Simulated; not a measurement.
# Vibrational modes of Ta₂CF₂

A single layer of Ta₂CF₂ with a hexagonal cell, 5.0 Å from its lowest to its highest nuclei. Drawn are three of the zone-centre modes. The arrows give direction and relative size of each atom's displacement. Modes computed with PBE by linear response (a plane-wave cutoff of 420 eV and 12 × 12 × 1 k-points).

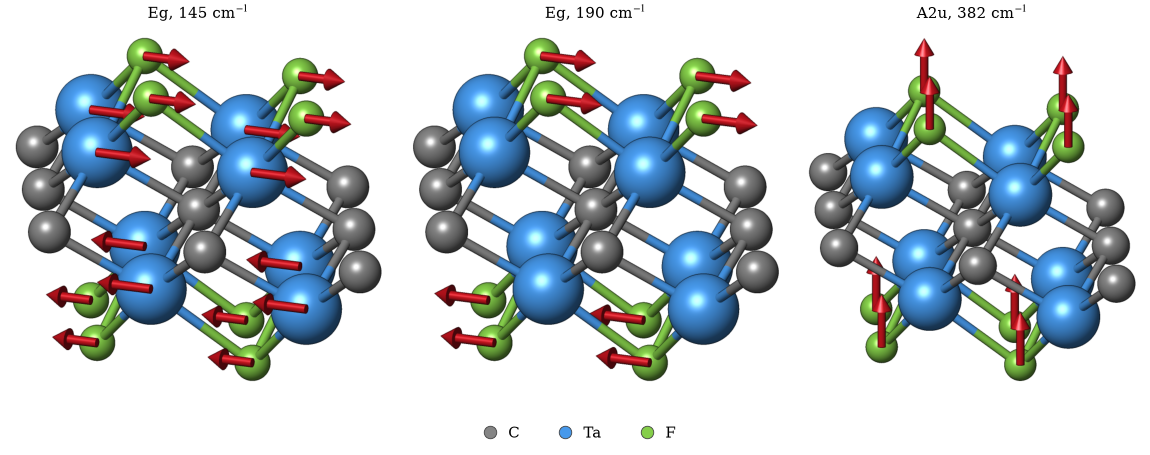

- The Eg mode at 145 cm⁻¹ is twofold, so the motion can also point elsewhere; in it only Ta and F atoms move.
- The Eg mode at 190 cm⁻¹ is twofold, so the motion can also point elsewhere; in it F has 93 % of the kinetic energy.
- The A2u mode at 382 cm⁻¹: F has 90 % of the kinetic energy.

Away from the zone centre this structure has imaginary frequencies with PBE, so it isn't stable at this level.

Measured cost: 2.4 min on 4 threads of Arm Neoverse V1, shared host (DFPT phonons, PBE, Ta2CF2, 5 atoms, k-mesh 12×12×1, cutoff 420 eV).
